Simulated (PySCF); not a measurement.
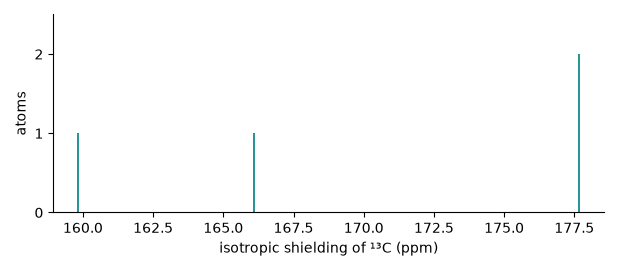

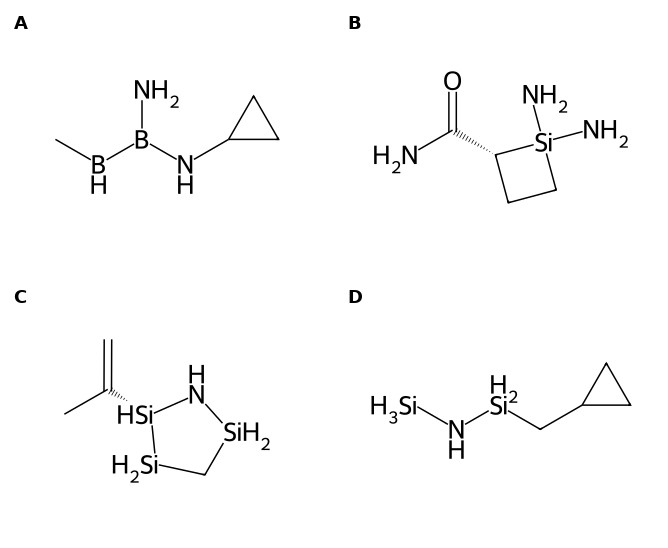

The sticks are computed shieldings of one of the molecules, for one fixed geometry (GFN2-xTB) with near-equal lines merged to their mean. Low shielding means a high chemical shift. Method: GIAO PBE0/pcSseg-1 NMR shielding, non-relativistic, gas phase (PySCF 2.14.0).

**Match the spectrum to a structure.**

A, `CBB(N)NC1CC1`. Its 4 C atoms give lines at 159.8, 166.1, 177.7 (2 atoms) ppm.

The geometry is semi-empirical. Around B, Si such bond lengths and angles can be off by a tenth of an ångström or more and by several degrees, and values that hang on the shape move with them.

Run times: 4 timed runs behind this (PBE0/pcSseg-1 NMR shielding; inputs of 20 to 21 atoms) took 55 s to 1.8 min of wall time each, on one thread of Arm Neoverse N1. The hosts were shared with other jobs.
